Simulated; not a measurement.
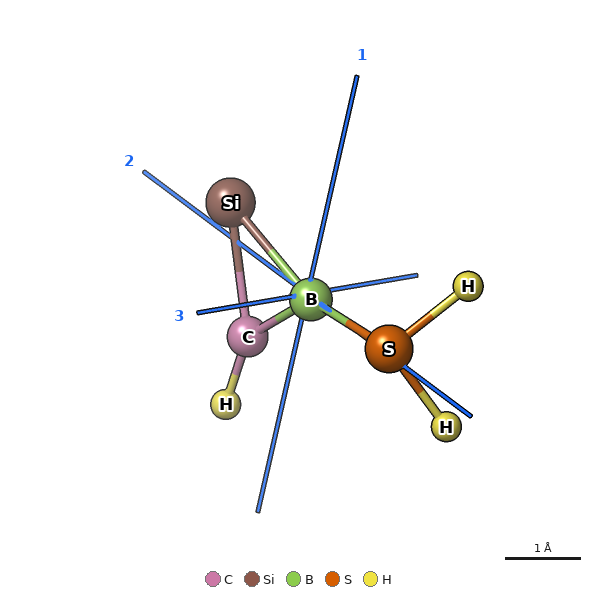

The three principal axes of inertia are drawn and numbered. Atoms fade into the background with distance from the viewer. Computed geometry: PBE0-D4/def2-TZVP optimisation. No frequency run is at hand to confirm it as a minimum. Masses are those of the most abundant isotopes; constants are for the rigid equilibrium geometry.

Which line is the a axis (least moment of inertia), which b and which c?

a is line 2, b is line 1, c is line 3; the moments are 29.6, 224, 251 u Å².

What kind of rotor is it, and what are its rotational constants in MHz?

An asymmetric top (C1): A = 17071, B = 2254, C = 2011 MHz. Ray's parameter κ is −0.97, close to the prolate limit.

Time and hardware: the PBE0-D4/def2-TZVP run behind this (7 atoms in its input) needed 23 s of wall time on 2 threads of Intel Xeon Platinum 8488C. The host was shared with other jobs. The program was a development build.
